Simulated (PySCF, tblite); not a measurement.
# C5H11BO2S: geometry, infrared bands and NMR shifts, part 2 of 2

tblite 0.8.0 and PySCF 2.14.0. Atoms count from 0. The steps go on from the part before.

## 4. Shielding tensors: PBE0/pcSseg-1

What the job is given:

```
{"job": {"kind": "nmr", "xc": "PBE0", "basis": "pcSseg-1"}, "charge": 0, "multiplicity": 1}
C     -3.492354     0.022606    -0.307189
C     -2.570498    -1.152076    -0.566139
S     -1.087533    -0.654721    -1.527871
B     -0.071908     0.131595    -0.266155
O     -0.480687     0.167101     1.000954
C      1.346746     0.780527    -0.699954
C      2.321592     0.573121     0.417506
C      3.604963    -0.121308     0.057955
O      2.056418     0.904312     1.557541
H     -2.988734     0.770630     0.300826
H     -4.379961    -0.317628     0.223266
H     -3.797483     0.479937    -1.245937
H     -3.059825    -1.911718    -1.173743
H     -2.217718    -1.593319     0.363948
H      0.170686     0.541298     1.616187
H      1.728061     0.413481    -1.649905
H      1.166826     1.854387    -0.797124
H      4.144022     0.468666    -0.680554
H      3.377751    -1.088320    -0.386517
H      4.224488    -0.257893     0.940478
```

With the program's defaults for keys left out, this is: GIAO PBE0/pcSseg-1 NMR shielding, non-relativistic, gas phase.

Output:

```text
coarse grid: 17136 points
cycle   1  E = -769.8572405581  dE =  1.132e+00  |g| = 9.770e-01  |ddm| = 3.896e+00
cycle   2  E = -769.4528327616  dE =  4.044e-01  |g| = 1.763e+00  |ddm| = 2.170e+00
cycle   3  E = -770.0297699407  dE = -5.769e-01  |g| = 2.452e-01  |ddm| = 1.672e+00
cycle   4  E = -770.0425270826  dE = -1.276e-02  |g| = 7.363e-02  |ddm| = 2.453e-01
cycle   5  E = -770.0433190359  dE = -7.920e-04  |g| = 3.311e-02  |ddm| = 6.810e-02
cycle   6  E = -770.0435344382  dE = -2.154e-04  |g| = 5.389e-03  |ddm| = 2.732e-02
cycle   7  E = -770.0435396859  dE = -5.248e-06  |g| = 1.445e-03  |ddm| = 4.658e-03
final grid: 160504 points
cycle   8  E = -770.1184819020  dE = -3.949e-05  |g| = 1.536e-02  |ddm| = 3.188e-02
cycle   9  E = -770.1183893531  dE =  9.255e-05  |g| = 2.683e-02  |ddm| = 2.993e-02
cycle  10  E = -770.1185282178  dE = -1.389e-04  |g| = 3.463e-03  |ddm| = 2.034e-02
cycle  11  E = -770.1185306106  dE = -2.393e-06  |g| = 3.036e-04  |ddm| = 2.757e-03
cycle  12  E = -770.1185306241  dE = -1.346e-08  |g| = 1.774e-04  |ddm| = 3.425e-04
cycle  13  E = -770.1185306299  dE = -5.807e-09  |g| = 3.986e-05  |ddm| = 1.356e-04
cycle  14  E = -770.1185306302  dE = -3.267e-10  |g| = 1.411e-05  |ddm| = 4.941e-05
converged SCF energy = -770.1185306302

GIAO shielding tensors (ppm)
atom      isotropic    diamagn.    paramagn.     s11        s22        s33       span
  0 C      166.770     247.009     -80.239    147.807    164.920    187.584     39.777
  1 C      157.886     252.077     -94.191    137.164    161.915    174.579     37.415
  2 S      501.053    1061.591    -560.538    302.631    554.693    645.836    343.204
  3 B       57.739     194.731    -136.992     24.495     51.234     97.487     72.992
  4 O      164.443     392.749    -228.306     26.315    134.532    332.482    306.167
  5 C      146.030     259.398    -113.368    113.314    146.215    178.562     65.248
  6 C      -33.287     253.008    -286.295   -107.203    -94.563    101.906    209.109
  7 C      151.450     251.320     -99.870    130.252    131.909    192.188     61.935
  8 O     -291.340     405.808    -697.148   -830.309   -373.552    329.841   1160.150
  9 H       30.111      30.577      -0.466     24.767     31.258     34.308      9.541
 10 H       30.446      26.985       3.461     25.612     26.982     38.744     13.133
 11 H       30.567      29.086       1.481     26.454     28.849     36.398      9.944
 12 H       29.450      30.779      -1.329     22.996     28.337     37.015     14.019
 13 H       28.447      32.860      -4.413     23.718     27.918     33.703      9.985
 14 H       23.274      33.784     -10.510     13.715     22.127     33.979     20.264
 15 H       28.998      35.144      -6.147     25.990     28.837     32.165      6.175
 16 H       29.692      32.720      -3.028     26.726     27.856     34.495      7.769
 17 H       29.307      27.379       1.928     26.131     28.827     32.963      6.832
 18 H       29.307      30.479      -1.172     26.366     29.880     31.675      5.308
 19 H       29.696      27.473       2.224     26.114     27.746     35.229      9.115
```

Run time: 57 s. Hardware: 1 thread of Arm Neoverse V1, shared host; peak memory 0.95 GiB.

The references, computed at this level on geometries of the same kind, shield at (ppm): 1H TMS 31.72, 13C TMS 186.9, 17O H2O 336.1, 11B BF3·OEt2 100.1, 33S CS2 504. Their shielding less the atom's gives the shift. The references are single molecules in the gas phase, so shifts against H2O, NH3, PH3, H3PO4 or CFCl3 are not on the usual liquid scales and can be off by tens of ppm. Atoms listed in one row are averaged.

```csv
atoms,environment,σ (ppm),δ (ppm),δ scaled to CDCl3
C6,ketone carbonyl carbon,-33.3,220.2,213.0
C5,"sp3 CH2 bonded to B, α to a carbonyl",146.0,40.9,38.0
C7,methyl carbon α to a carbonyl,151.4,35.5,32.7
C1,sp3 CH2 bonded to S,157.9,29.0,22.0
C0,methyl carbon,166.8,20.2,17.8
H14,hydrogen on an oxygen bonded to B,23.27,8.44,–
"H12, H13",hydrogen on an sp3 CH2 bonded to S,28.95,2.77,2.72
"H15, H16","hydrogen on an sp3 CH2 bonded to B, α to a carbonyl",29.34,2.37,2.34
"H17, H18, H19",hydrogen on a methyl carbon α to a carbonyl,29.44,2.28,2.25
"H9, H10, H11",hydrogen on a methyl carbon,30.37,1.34,1.37
S2,"sulfur bonded to C, B",501,3,–
B3,"boron bonded to C, O, S",57.7,42.3,–
O8,ketone oxygen,-291.3,627.4,–
O4,"oxygen bonded to B, H",164.4,171.6,–
```

The scaled column applies a straight-line fit of computed shieldings to shifts measured in CDCl3, with any fitted terms for Cl, Br or S neighbours (root-mean-square error 0.16 ppm for H, 1.9 ppm for C).

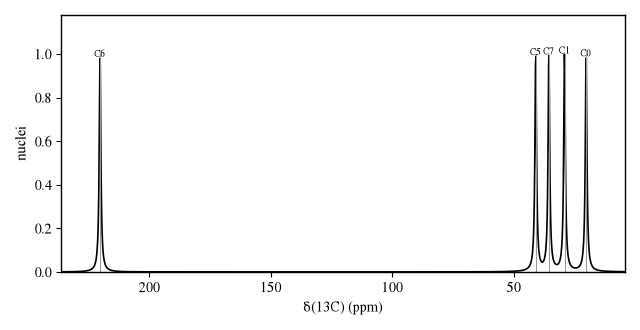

13C lines at the computed shifts, without couplings. Lines are broadened to a width of 0.80 ppm (Lorentzian).

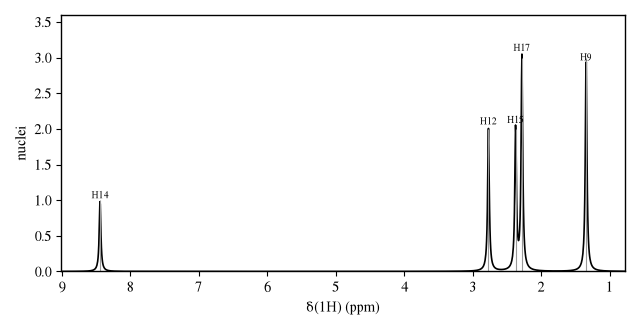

1H lines at the computed shifts, without couplings. Lines are broadened to a width of 0.03 ppm (Lorentzian).

Charges from the same density, by scheme (e):

```csv
atoms,Mulliken,IAO,Hirshfeld,ESP fit
C0,-0.27,-0.42,-0.12,-0.24
C1,-0.35,-0.32,-0.06,0.15
S2,-0.21,0.03,-0.06,-0.38
B3,0.53,0.23,0.17,0.50
O4,-0.39,-0.52,-0.23,-0.53
C5,-0.46,-0.48,-0.16,-0.75
C6,0.12,0.41,0.18,0.78
C7,-0.25,-0.47,-0.12,-0.57
O8,-0.41,-0.44,-0.22,-0.56
```

Mulliken charges:

C0 -0.27; C1 -0.35; S2 -0.21; B3 0.53; O4 -0.39; C5 -0.46; C6 0.12; C7 -0.25; O8 -0.41; H9 0.14; H10 0.12; H11 0.12; H12 0.15; H13 0.16; H14 0.27; H15 0.14; H16 0.18; H17 0.14; H18 0.14; H19 0.14

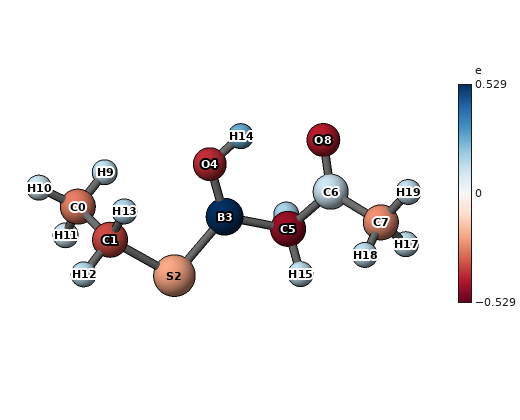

Mulliken charges, as colours on the atoms.

Mayer bond orders: C0–C1 1.03, C1–S2 1.00, S2–B3 1.13, B3–O4 1.30, B3–C5 0.88, C5–C6 1.01, C6–C7 1.03, C6–O8 1.90.

The fields below are evaluated on a grid from the run's orbitals.

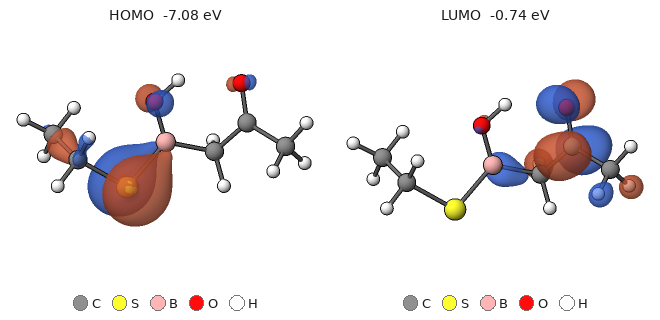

Frontier orbitals at PBE0/pcSseg-1; each surface holds 70 % of the orbital's density, blue and red mark the sign.

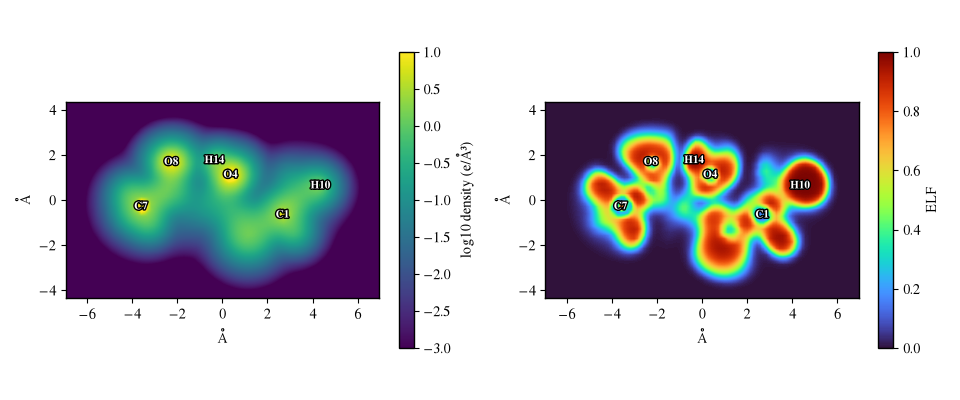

Density (left) and ELF (right) in a plane through or near 6 of the atoms.

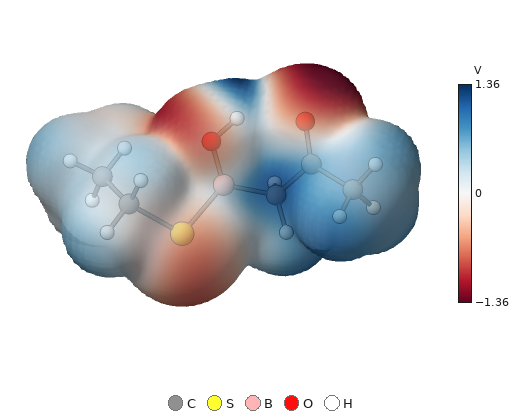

The potential that a unit positive charge feels on the 0.002 e/bohr³ surface, from -1.36 V near O8 to 1.12 V near H14.

## 5. What came out

The summary covers parts 1 to 2.

```
                                                              quantity                              value
                             strongest single infrared mode (GFN2-xTB)              1719 cm⁻¹, 330 km/mol
                                          zero-point energy (GFN2-xTB)                      99.3 kcal/mol
                                13C shifts against TMS (PBE0/pcSseg-1)  220.2, 40.9, 35.5, 29.0, 20.2 ppm
1H shifts against TMS (PBE0/pcSseg-1, means over atoms taken as alike)   8.44, 2.77, 2.37, 2.28, 1.34 ppm
                                33S shifts against CS2 (PBE0/pcSseg-1)                              3 ppm
                           11B shifts against BF3·OEt2 (PBE0/pcSseg-1)                           42.3 ppm
                                17O shifts against H2O (PBE0/pcSseg-1)                   627.4, 171.6 ppm
                                 surface potential, least and greatest                 -1.36 V and 1.12 V
```

Relaxing lowered the energy by 2.335 eV in 295 steps; the close pair that moved most is B3–O4, from 1.520 to 1.332 Å. All 54 modes are real, so the xTB geometry is a minimum. The strongest single mode, at 1719 cm⁻¹, moves mainly C6 and O8. Unscaled tight-binding wavenumbers are off by several per cent, some by more. Its intensities can rank the bands wrongly. C6 (ketone carbonyl carbon) lies farthest downfield among carbon, at 220.2 ppm; the double bond to the heteroatom, with no lone-pair donor beside it, deshields it most. At PBE0/pcSseg-1: The largest span, 1160 ppm, is at O8, where the paramagnetic term is -697 ppm. At PBE0/pcSseg-1, counted by nearest atom on the grid, the HOMO lies on S2 71 %; B3 7 %, the LUMO on C6 45 %; O8 26 %.
